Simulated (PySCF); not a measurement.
**Ge2H9NSi: core binding energies at several levels of theory**

Aim: compute the core binding energies of Ge2H9NSi (`N[SiH2][GeH2][GeH3]`) at several levels, and see how far they spread and what each costs.

Computed with PySCF 2.14.0, with density-fitted response routines of our own, on a single molecule in the gas phase. Atoms count from 0, in the outputs and in this text.

## Step 1: The starting structure

13 atoms, charge 0, multiplicity 1; geometry from: GFN2-xTB. The atoms were then displaced at random by about 0.01 Å, so the start is not that level's minimum.

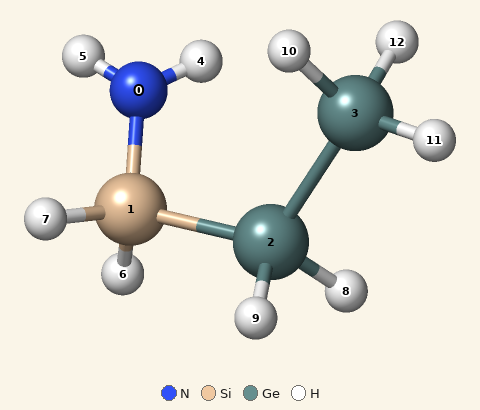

The starting geometry (nitrogen blue, silicon light orange, germanium teal, hydrogen white), atoms numbered.

## Step 2: Optimising the geometry at PBE0-D3(BJ)/def2-SVP

What the job is given:

```
{"job": {"xc": "PBE0", "basis": "def2-SVP", "d3": "d3bj", "grid": 1, "shake": 0.01, "kind": "geom"}, "charge": 0, "multiplicity": 1}
N     -1.868350     0.930590    -0.229860
Si    -1.679750    -0.754470    -0.199330
Ge     0.613830    -1.061110    -0.474570
Ge     2.136670     0.742670     0.067180
H     -1.381760     1.499710    -0.918250
H     -2.812280     1.349440    -0.103800
H     -2.404200    -1.513990    -1.217550
H     -2.139740    -1.163830     1.114360
H      1.010700    -1.477040    -1.855200
H      1.135490    -2.265540     0.312390
H      1.848090     1.352210     1.427950
H      3.577600     0.419840     0.082450
H      1.969530     1.924620    -0.877340
```

Started as:

```console
> OMP_NUM_THREADS=1 python probes_run.py task.json out
```

One launch serves the whole session: the jobs run in the order shown.

The log of the run:

```text
step   0  E = -4502.31398673  max force = 0.039616
step   1  E = -4502.32419744  max force = 0.009015
step   2  E = -4502.32507839  max force = 0.004628
step   3  E = -4502.32562347  max force = 0.000783
step   4  E = -4502.32572080  max force = 0.000909
step   5  E = -4502.32584104  max force = 0.000838
step   6  E = -4502.32587545  max force = 0.000525
step   7  E = -4502.32591315  max force = 0.000456
step   8  E = -4502.32592406  max force = 0.000523
step   9  E = -4502.32592729  max force = 0.000255
optimisation converged
```

Run time: 1.7 min. Hardware: 1 thread of Arm Neoverse V2, shared host; peak memory 0.56 GiB.

Relaxation path:

```csv
step,energy from step 0 (eV),largest force component (eV/Å)
0,0.0000,2.0371
1,-0.2778,0.4636
2,-0.3018,0.2380
3,-0.3167,0.0403
4,-0.3193,0.0467
5,-0.3226,0.0431
6,-0.3235,0.0270
7,-0.3245,0.0234
8,-0.3248,0.0269
9,-0.3249,0.0131
```

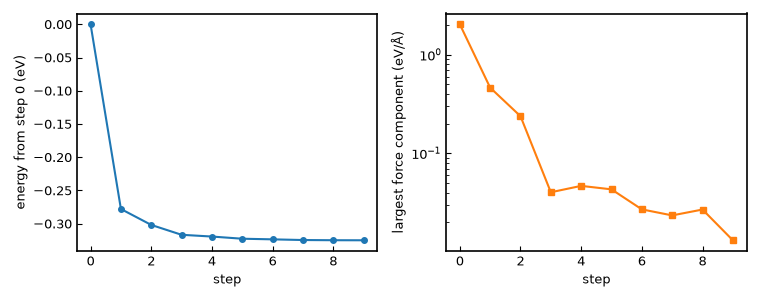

Energy and force, step by step.

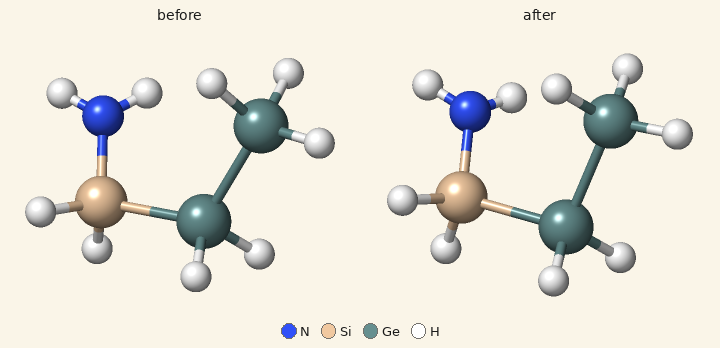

The geometry before (left) and after (right).

Close pairs (by a distance rule), those that changed most:

```csv
bond,before (Å),after (Å),change (Å)
Ge3–H11,1.477,1.542,+0.065
Si1–Ge2,2.330,2.383,+0.053
Ge2–H8,1.496,1.544,+0.048
Si1–H7,1.451,1.495,+0.044
N0–Si1,1.696,1.739,+0.043
Si1–H6,1.462,1.504,+0.041
N0–H5,1.040,1.015,-0.026
Ge3–H10,1.519,1.539,+0.021
```

The end geometry stands in the next job.

```csv
at the end point,value
point group (found at 0.08 Å tolerance),C1
"rotational constants (GHz, main isotopes)","2.728, 1.146, 0.848"
dipole moment (D),1.66
```

## Step 3: Core holes by ΔSCF: SCAN, X2C

What the job is given:

```
{"job": {"kind": "xps"}, "charge": 0, "multiplicity": 1}
N     -1.738873     1.007681    -0.374933
Si    -1.569210    -0.707055    -0.141379
Ge     0.734123    -1.199659    -0.504826
Ge     1.977123     0.793161     0.095448
H     -1.418345     1.425438    -1.241918
H     -2.581683     1.470436    -0.050366
H     -2.437251    -1.585057    -0.999466
H     -1.926748    -0.996628     1.281080
H      1.032479    -1.560879    -1.975961
H      1.198636    -2.391423     0.357231
H      1.663800     1.187966     1.549875
H      3.497769     0.579104    -0.039507
H      1.573939     1.959732    -0.826755
```

Method: delta-SCF UKS SCAN, pcX-2 on the ionised atom, pcseg-1 elsewhere, spin-free X2C.

The log of the run:

```text
ground state, core basis on atom 0 (N), 162 functions
  cycle   1  E = -4538.11172059  |g| = 4.91e-01
  cycle   2  E = -4538.00672989  |g| = 8.36e-01
  cycle   3  E = -4538.16153281  |g| = 7.41e-02
  cycle   4  E = -4538.16289193  |g| = 1.98e-02
  cycle   5  E = -4538.16301126  |g| = 7.36e-03
  cycle   6  E = -4538.16302925  |g| = 1.91e-03
  cycle   7  E = -4538.16303004  |g| = 2.34e-04
  E(ground) = -4538.45902764 Eh
hole in N 1s of atom 0
  cycle   1  E = -4522.58694714  |g| = 1.86e+00
  cycle   2  E = -4521.50342808  |g| = 2.18e+00
  cycle   3  E = -4523.18863117  |g| = 4.48e-01
  cycle   4  E = -4523.26675734  |g| = 1.83e-01
  cycle   5  E = -4523.28985435  |g| = 5.80e-02
  cycle   6  E = -4523.29188041  |g| = 6.96e-03
  cycle   7  E = -4523.29192807  |g| = 2.99e-03
  cycle   8  E = -4523.29193158  |g| = 1.17e-03
  cycle   9  E = -4523.29193269  |g| = 5.27e-04
  cycle  10  E = -4523.29193307  |g| = 1.74e-04
  E(ion) = -4523.58696725 Eh   <S^2> = 0.7648   hole on atom = 1.000   binding energy = 404.689 eV
ground state, core basis on atom 1 (Si), 173 functions
  cycle   1  E = -4538.24588605  |g| = 2.88e-01
  cycle   2  E = -4538.24593358  |g| = 4.18e-02
  cycle   3  E = -4538.24583627  |g| = 3.70e-02
  cycle   4  E = -4538.24607940  |g| = 1.15e-02
  cycle   5  E = -4538.24611481  |g| = 1.44e-03
  cycle   6  E = -4538.24611663  |g| = 1.49e-04
  E(ground) = -4538.50207014 Eh
hole in Si 1s of atom 1
  cycle   1  E = -4469.31029411  |g| = 4.35e+00
  cycle   2  E = -4468.98980360  |g| = 2.29e+00
  cycle   3  E = -4469.69013815  |g| = 9.39e-01
  cycle   4  E = -4470.31372390  |g| = 3.17e-01
  cycle   5  E = -4470.37537837  |g| = 1.14e-01
  cycle   6  E = -4470.38011550  |g| = 6.20e-02
  cycle   7  E = -4470.38186446  |g| = 1.35e-02
  cycle   8  E = -4470.38199268  |g| = 3.06e-03
  cycle   9  E = -4470.38200105  |g| = 9.39e-04
  cycle  10  E = -4470.38199867  |g| = 2.75e-04
  E(ion) = -4470.64601899 Eh   <S^2> = 0.7523   hole on atom = 1.000   binding energy = 1846.457 eV
hole in Si 2p of atom 1
  cycle   1  E = -4533.97134553  |g| = 1.24e+00
  cycle   2  E = -4533.59746269  |g| = 1.26e+00
  cycle   3  E = -4534.22647926  |g| = 3.25e-01
  cycle   4  E = -4534.30091541  |g| = 1.16e-01
  cycle   5  E = -4534.30628326  |g| = 6.89e-02
  cycle   6  E = -4534.30869204  |g| = 1.07e-02
  cycle   7  E = -4534.30875598  |g| = 3.44e-03
  cycle   8  E = -4534.30876623  |g| = 6.47e-04
  cycle   9  E = -4534.30876650  |g| = 2.74e-04
  E(ion) = -4534.57635525 Eh   <S^2> = 0.7521   hole on atom = 1.003   binding energy = 106.824 eV
  2p3/2 = 106.633 eV   2p1/2 = 107.257 eV
```

Wall time 20 s (1 thread of Arm Neoverse V2, shared host); peak memory 0.52 GiB.

The holes in one table. −ε is the ground-state orbital energy:

```csv
hole,stands for,environment,ΔSCF (eV; 2p as the shell's mean),−ε (eV),⟨S²⟩
N1s on N0,N0,"nitrogen bonded to Si, 2 H",404.69,385.7,0.765
Si1s on Si1,Si1,"silicon bonded to Ge, N, 2 H",1846.46,1793.6,0.752
Si2p on Si1,Si1,"silicon bonded to Ge, N, 2 H",106.84,96.4,0.752
```

With the spin-orbit splitting: Si1 2p3/2 106.63, 2p1/2 107.26 eV. The table gives each 2p level as the mean over the whole 2p shell (two parts 2p3/2, one part 2p1/2), which differs a little from the single hole in the log.

## Step 4: X-ray photoelectron lines: B3LYP, X2C

Settings changed since step 3:

```diff
@@ -1,2 +1,2 @@
-{"job": {"kind": "xps"}, "charge": 0, "multiplicity": 1}
+{"job": {"kind": "xps", "xc": "B3LYP"}, "charge": 0, "multiplicity": 1}
 N     -1.738873     1.007681    -0.374933
```

With the program's defaults for keys left out, this is: delta-SCF UKS B3LYP, pcX-2 on the ionised atom, pcseg-1 elsewhere, spin-free X2C.

The log of the run:

```text
ground state, core basis on atom 0 (N), 162 functions
  cycle   1  E = -4538.34102118  |g| = 4.57e-01
  cycle   2  E = -4538.27710261  |g| = 7.06e-01
  cycle   3  E = -4538.38457693  |g| = 4.76e-02
  cycle   4  E = -4538.38516337  |g| = 1.17e-02
  cycle   5  E = -4538.38521069  |g| = 3.48e-03
  cycle   6  E = -4538.38521341  |g| = 3.81e-04
  E(ground) = -4538.39308904 Eh
hole in N 1s of atom 0
  cycle   1  E = -4522.81904274  |g| = 1.87e+00
  cycle   2  E = -4522.36054716  |g| = 1.97e+00
  cycle   3  E = -4523.48744116  |g| = 2.83e-01
  cycle   4  E = -4523.51429658  |g| = 5.38e-02
  cycle   5  E = -4523.51587654  |g| = 1.56e-02
  cycle   6  E = -4523.51606602  |g| = 2.64e-03
  cycle   7  E = -4523.51607138  |g| = 7.59e-04
  cycle   8  E = -4523.51607290  |g| = 2.74e-04
  E(ion) = -4523.52392438 Eh   <S^2> = 0.7584   hole on atom = 1.000   binding energy = 404.611 eV
ground state, core basis on atom 1 (Si), 173 functions
  cycle   1  E = -4538.44151206  |g| = 1.65e-01
  cycle   2  E = -4538.44161058  |g| = 3.82e-02
  cycle   3  E = -4538.44166884  |g| = 2.20e-02
  cycle   4  E = -4538.44174851  |g| = 5.21e-03
  cycle   5  E = -4538.44175496  |g| = 1.04e-03
  cycle   6  E = -4538.44175340  |g| = 8.11e-05
  E(ground) = -4538.44935857 Eh
hole in Si 1s of atom 1
  cycle   1  E = -4469.54400965  |g| = 4.39e+00
  cycle   2  E = -4469.66687285  |g| = 2.11e+00
  cycle   3  E = -4470.29563317  |g| = 7.27e-01
  cycle   4  E = -4470.59073616  |g| = 2.73e-01
  cycle   5  E = -4470.63107441  |g| = 9.99e-02
  cycle   6  E = -4470.63540508  |g| = 2.30e-02
  cycle   7  E = -4470.63566259  |g| = 4.27e-03
  cycle   8  E = -4470.63567532  |g| = 6.03e-04
  cycle   9  E = -4470.63567539  |g| = 2.03e-04
  E(ion) = -4470.64326942 Eh   <S^2> = 0.7518   hole on atom = 1.000   binding energy = 1845.098 eV
hole in Si 2p of atom 1
  cycle   1  E = -4534.17532724  |g| = 1.23e+00
  cycle   2  E = -4534.04823635  |g| = 1.10e+00
  cycle   3  E = -4534.48147307  |g| = 2.27e-01
  cycle   4  E = -4534.51263577  |g| = 9.17e-02
  cycle   5  E = -4534.51582620  |g| = 4.58e-02
  cycle   6  E = -4534.51687664  |g| = 4.01e-03
  cycle   7  E = -4534.51688550  |g| = 8.32e-04
  cycle   8  E = -4534.51688727  |g| = 2.83e-04
  E(ion) = -4534.52449910 Eh   <S^2> = 0.7521   hole on atom = 1.002   binding energy = 106.801 eV
  2p3/2 = 106.612 eV   2p1/2 = 107.232 eV
```

Run time: 34 s. Hardware: 1 thread of Arm Neoverse V2, shared host; peak memory 0.7 GiB.

The holes in one table. −ε is the ground-state orbital energy:

```csv
hole,stands for,environment,ΔSCF (eV; 2p as the shell's mean),−ε (eV),⟨S²⟩
N1s on N0,N0,"nitrogen bonded to Si, 2 H",404.61,389.4,0.758
Si1s on Si1,Si1,"silicon bonded to Ge, N, 2 H",1845.10,1803.2,0.752
Si2p on Si1,Si1,"silicon bonded to Ge, N, 2 H",106.82,99.0,0.752
```

With the spin-orbit splitting: Si1 2p3/2 106.61, 2p1/2 107.23 eV. The table gives each 2p level as the mean over the whole 2p shell (two parts 2p3/2, one part 2p1/2), which differs a little from the single hole in the log.

## Step 5: X-ray photoelectron lines: PBE0, X2C

Settings changed since step 4:

```diff
@@ -1,2 +1,2 @@
-{"job": {"kind": "xps", "xc": "B3LYP"}, "charge": 0, "multiplicity": 1}
+{"job": {"kind": "xps", "xc": "PBE0"}, "charge": 0, "multiplicity": 1}
 N     -1.738873     1.007681    -0.374933
```

Method: delta-SCF UKS PBE0, pcX-2 on the ionised atom, pcseg-1 elsewhere, spin-free X2C.

The log of the run:

```text
ground state, core basis on atom 0 (N), 162 functions
  cycle   1  E = -4537.49968363  |g| = 3.98e-01
  cycle   2  E = -4537.46604792  |g| = 5.62e-01
  cycle   3  E = -4537.53361406  |g| = 3.75e-02
  cycle   4  E = -4537.53396607  |g| = 8.69e-03
  cycle   5  E = -4537.53398507  |g| = 2.60e-03
  cycle   6  E = -4537.53398863  |g| = 3.59e-04
  E(ground) = -4537.54040208 Eh
hole in N 1s of atom 0
  cycle   1  E = -4521.98351509  |g| = 1.87e+00
  cycle   2  E = -4521.66869735  |g| = 1.84e+00
  cycle   3  E = -4522.65825672  |g| = 2.62e-01
  cycle   4  E = -4522.68155035  |g| = 4.44e-02
  cycle   5  E = -4522.68259134  |g| = 1.21e-02
  cycle   6  E = -4522.68270082  |g| = 2.50e-03
  cycle   7  E = -4522.68270377  |g| = 7.99e-04
  cycle   8  E = -4522.68270577  |g| = 2.40e-04
  E(ion) = -4522.68911507 Eh   <S^2> = 0.7604   hole on atom = 1.000   binding energy = 404.124 eV
ground state, core basis on atom 1 (Si), 173 functions
  cycle   1  E = -4537.58983091  |g| = 2.09e-01
  cycle   2  E = -4537.58987329  |g| = 3.18e-02
  cycle   3  E = -4537.58984713  |g| = 2.88e-02
  cycle   4  E = -4537.59000120  |g| = 6.36e-03
  cycle   5  E = -4537.59001176  |g| = 6.46e-04
  cycle   6  E = -4537.59001255  |g| = 5.21e-05
  E(ground) = -4537.59613320 Eh
hole in Si 1s of atom 1
  cycle   1  E = -4468.72317955  |g| = 4.39e+00
  cycle   2  E = -4469.02290458  |g| = 1.95e+00
  cycle   3  E = -4469.57255872  |g| = 6.25e-01
  cycle   4  E = -4469.78395100  |g| = 2.26e-01
  cycle   5  E = -4469.81145267  |g| = 7.72e-02
  cycle   6  E = -4469.81409449  |g| = 1.50e-02
  cycle   7  E = -4469.81421062  |g| = 2.74e-03
  cycle   8  E = -4469.81421910  |g| = 4.51e-04
  E(ion) = -4469.82034261 Eh   <S^2> = 0.7519   hole on atom = 1.000   binding energy = 1844.273 eV
hole in Si 2p of atom 1
  cycle   1  E = -4533.33651005  |g| = 1.23e+00
  cycle   2  E = -4533.29364451  |g| = 1.00e+00
  cycle   3  E = -4533.64964596  |g| = 2.01e-01
  cycle   4  E = -4533.67393385  |g| = 7.65e-02
  cycle   5  E = -4533.67620155  |g| = 3.64e-02
  cycle   6  E = -4533.67686470  |g| = 3.01e-03
  cycle   7  E = -4533.67686893  |g| = 7.81e-04
  cycle   8  E = -4533.67687121  |g| = 2.68e-04
  E(ion) = -4533.68301009 Eh   <S^2> = 0.7526   hole on atom = 1.002   binding energy = 106.482 eV
  2p3/2 = 106.294 eV   2p1/2 = 106.910 eV
```

It took 33 s on 1 thread of Arm Neoverse V2, shared host; peak memory 0.7 GiB.

Binding energies by hole, beside the orbital energy of the ground state; the difference holds orbital relaxation and, for a density functional, its self-interaction error:

```csv
hole,stands for,environment,ΔSCF (eV; 2p as the shell's mean),−ε (eV),⟨S²⟩
N1s on N0,N0,"nitrogen bonded to Si, 2 H",404.12,391.3,0.760
Si1s on Si1,Si1,"silicon bonded to Ge, N, 2 H",1844.27,1806.9,0.752
Si2p on Si1,Si1,"silicon bonded to Ge, N, 2 H",106.50,99.8,0.753
```

With the spin-orbit splitting: Si1 2p3/2 106.29, 2p1/2 106.91 eV. The table gives each 2p level as the mean over the whole 2p shell (two parts 2p3/2, one part 2p1/2), which differs a little from the single hole in the log.

## Step 6: Core-electron binding energies: PBE, X2C

Settings changed since step 5:

```diff
@@ -1,2 +1,2 @@
-{"job": {"kind": "xps", "xc": "PBE0"}, "charge": 0, "multiplicity": 1}
+{"job": {"kind": "xps", "xc": "PBE"}, "charge": 0, "multiplicity": 1}
 N     -1.738873     1.007681    -0.374933
```

Level: delta-SCF UKS PBE, pcX-2 on the ionised atom, pcseg-1 elsewhere, spin-free X2C.

The log of the run:

```text
ground state, core basis on atom 0 (N), 162 functions
  cycle   1  E = -4537.34638431  |g| = 5.23e-01
  cycle   2  E = -4537.16239469  |g| = 1.03e+00
  cycle   3  E = -4537.40310714  |g| = 9.09e-02
  cycle   4  E = -4537.40551342  |g| = 2.08e-02
  cycle   5  E = -4537.40567335  |g| = 8.58e-03
  cycle   6  E = -4537.40571026  |g| = 1.04e-03
  cycle   7  E = -4537.40571072  |g| = 1.94e-04
  E(ground) = -4537.41456511 Eh
hole in N 1s of atom 0
  cycle   1  E = -4521.86564011  |g| = 1.88e+00
  cycle   2  E = -4518.70260523  |g| = 2.83e+00
  cycle   3  E = -4522.35025403  |g| = 5.26e-01
  cycle   4  E = -4522.47683522  |g| = 3.37e-01
  cycle   5  E = -4522.56110075  |g| = 9.29e-02
  cycle   6  E = -4522.56635914  |g| = 1.45e-02
  cycle   7  E = -4522.56650538  |g| = 5.14e-03
  cycle   8  E = -4522.56652566  |g| = 1.85e-03
  cycle   9  E = -4522.56652858  |g| = 4.47e-04
  E(ion) = -4522.57535987 Eh   <S^2> = 0.7584   hole on atom = 1.000   binding energy = 403.795 eV
ground state, core basis on atom 1 (Si), 173 functions
  cycle   1  E = -4537.46208031  |g| = 2.68e-01
  cycle   2  E = -4537.46205777  |g| = 4.71e-02
  cycle   3  E = -4537.46190175  |g| = 4.49e-02
  cycle   4  E = -4537.46229141  |g| = 1.29e-02
  cycle   5  E = -4537.46232991  |g| = 2.66e-03
  cycle   6  E = -4537.46233202  |g| = 2.50e-04
  E(ground) = -4537.47079546 Eh
hole in Si 1s of atom 1
  cycle   1  E = -4468.62922235  |g| = 4.42e+00
  cycle   2  E = -4467.34805609  |g| = 2.72e+00
  cycle   3  E = -4466.50491511  |g| = 1.67e+00
  cycle   4  E = -4468.98316923  |g| = 9.60e-01
  cycle   5  E = -4469.64594571  |g| = 4.06e-01
  cycle   6  E = -4469.68563575  |g| = 2.82e-01
  cycle   7  E = -4469.72760841  |g| = 5.41e-02
  cycle   8  E = -4469.72948075  |g| = 1.27e-02
  cycle   9  E = -4469.72958526  |g| = 3.91e-03
  cycle  10  E = -4469.72959503  |g| = 6.66e-04
  cycle  11  E = -4469.72959506  |g| = 1.50e-04
  E(ion) = -4469.73807389 Eh   <S^2> = 0.7515   hole on atom = 1.000   binding energy = 1843.101 eV
hole in Si 2p of atom 1
  cycle   1  E = -4533.21852546  |g| = 1.24e+00
  cycle   2  E = -4532.49800621  |g| = 1.51e+00
  cycle   3  E = -4533.44526932  |g| = 3.76e-01
  cycle   4  E = -4533.54744707  |g| = 1.55e-01
  cycle   5  E = -4533.55693626  |g| = 1.02e-01
  cycle   6  E = -4533.56197223  |g| = 1.57e-02
  cycle   7  E = -4533.56211814  |g| = 3.49e-03
  cycle   8  E = -4533.56212787  |g| = 9.56e-04
  cycle   9  E = -4533.56213070  |g| = 2.69e-04
  E(ion) = -4533.57062256 Eh   <S^2> = 0.7517   hole on atom = 1.002   binding energy = 106.129 eV
  2p3/2 = 105.942 eV   2p1/2 = 106.566 eV
```

It took 13 s on 1 thread of Arm Neoverse V2, shared host; peak memory 0.52 GiB.

The holes in one table. −ε is the ground-state orbital energy:

```csv
hole,stands for,environment,ΔSCF (eV; 2p as the shell's mean),−ε (eV),⟨S²⟩
N1s on N0,N0,"nitrogen bonded to Si, 2 H",403.80,380.4,0.758
Si1s on Si1,Si1,"silicon bonded to Ge, N, 2 H",1843.10,1783.7,0.751
Si2p on Si1,Si1,"silicon bonded to Ge, N, 2 H",106.15,94.2,0.752
```

With the spin-orbit splitting: Si1 2p3/2 105.94, 2p1/2 106.57 eV. The table gives each 2p level as the mean over the whole 2p shell (two parts 2p3/2, one part 2p1/2), which differs a little from the single hole in the log.

## Step 7: Core-electron binding energies: HF, X2C

Settings changed since step 6:

```diff
@@ -1,2 +1,2 @@
-{"job": {"kind": "xps", "xc": "PBE"}, "charge": 0, "multiplicity": 1}
+{"job": {"kind": "xps", "xc": "HF"}, "charge": 0, "multiplicity": 1}
 N     -1.738873     1.007681    -0.374933
```

Level: delta-SCF UKS HF, pcX-2 on the ionised atom, pcseg-1 elsewhere, spin-free X2C.

The log of the run:

```text
ground state, core basis on atom 0 (N), 162 functions
  cycle   1  E = -4533.81466430  |g| = 3.37e-01
  cycle   2  E = -4533.85936538  |g| = 1.10e-01
  cycle   3  E = -4533.86348319  |g| = 5.02e-02
  cycle   4  E = -4533.86424763  |g| = 8.10e-03
  cycle   5  E = -4533.86427787  |g| = 1.79e-03
  cycle   6  E = -4533.86428008  |g| = 5.19e-04
  cycle   7  E = -4533.86428029  |g| = 1.39e-04
  E(ground) = -4533.86428029 Eh
hole in N 1s of atom 0
  cycle   1  E = -4518.31005436  |g| = 1.84e+00
  cycle   2  E = -4518.73975727  |g| = 9.96e-01
  cycle   3  E = -4519.00104743  |g| = 1.04e-01
  cycle   4  E = -4519.00482439  |g| = 2.05e-02
  cycle   5  E = -4519.00534899  |g| = 1.04e-02
  cycle   6  E = -4519.00553503  |g| = 3.17e-03
  cycle   7  E = -4519.00555227  |g| = 9.74e-04
  cycle   8  E = -4519.00555373  |g| = 3.09e-04
  E(ion) = -4519.00555373 Eh   <S^2> = 0.7756   hole on atom = 1.000   binding energy = 404.327 eV
ground state, core basis on atom 1 (Si), 173 functions
  cycle   1  E = -4533.92144090  |g| = 7.38e-02
  cycle   2  E = -4533.92166108  |g| = 9.91e-03
  cycle   3  E = -4533.92167642  |g| = 4.61e-03
  cycle   4  E = -4533.92168113  |g| = 8.05e-04
  cycle   5  E = -4533.92168143  |g| = 2.23e-04
  E(ground) = -4533.92168143 Eh
hole in Si 1s of atom 1
  cycle   1  E = -4464.96776281  |g| = 4.32e+00
  cycle   2  E = -4465.90988677  |g| = 1.03e+00
  cycle   3  E = -4466.02701782  |g| = 1.04e-01
  cycle   4  E = -4466.03091640  |g| = 2.79e-02
  cycle   5  E = -4466.03132071  |g| = 7.49e-03
  cycle   6  E = -4466.03137465  |g| = 3.24e-03
  cycle   7  E = -4466.03139255  |g| = 1.57e-03
  cycle   8  E = -4466.03139958  |g| = 6.90e-04
  cycle   9  E = -4466.03140117  |g| = 2.31e-04
  E(ion) = -4466.03140117 Eh   <S^2> = 0.7549   hole on atom = 1.000   binding energy = 1847.389 eV
hole in Si 2p of atom 1
  cycle   1  E = -4529.68135552  |g| = 1.21e+00
  cycle   2  E = -4529.97097870  |g| = 4.25e-01
  cycle   3  E = -4530.01269675  |g| = 3.76e-02
  cycle   4  E = -4530.01364734  |g| = 1.63e-02
  cycle   5  E = -4530.01388091  |g| = 7.11e-03
  cycle   6  E = -4530.01396406  |g| = 3.75e-03
  cycle   7  E = -4530.01399883  |g| = 1.67e-03
  cycle   8  E = -4530.01400806  |g| = 5.57e-04
  cycle   9  E = -4530.01400893  |g| = 1.77e-04
  E(ion) = -4530.01400893 Eh   <S^2> = 0.7642   hole on atom = 1.002   binding energy = 106.333 eV
  2p3/2 = 106.124 eV   2p1/2 = 106.718 eV
```

Run time: 26 s. Hardware: 1 thread of Arm Neoverse V2, shared host; peak memory 0.7 GiB.

Binding energies by hole, beside the orbital energy of the ground state; the difference holds orbital relaxation and, for a density functional, its self-interaction error:

```csv
hole,stands for,environment,ΔSCF (eV; 2p as the shell's mean),−ε (eV),⟨S²⟩
N1s on N0,N0,"nitrogen bonded to Si, 2 H",404.33,423.3,0.776
Si1s on Si1,Si1,"silicon bonded to Ge, N, 2 H",1847.39,1876.3,0.755
Si2p on Si1,Si1,"silicon bonded to Ge, N, 2 H",106.32,115.4,0.764
```

With the spin-orbit splitting: Si1 2p3/2 106.12, 2p1/2 106.72 eV. The table gives each 2p level as the mean over the whole 2p shell (two parts 2p3/2, one part 2p1/2), which differs a little from the single hole in the log.

(Part 1 of 2 ends here.)
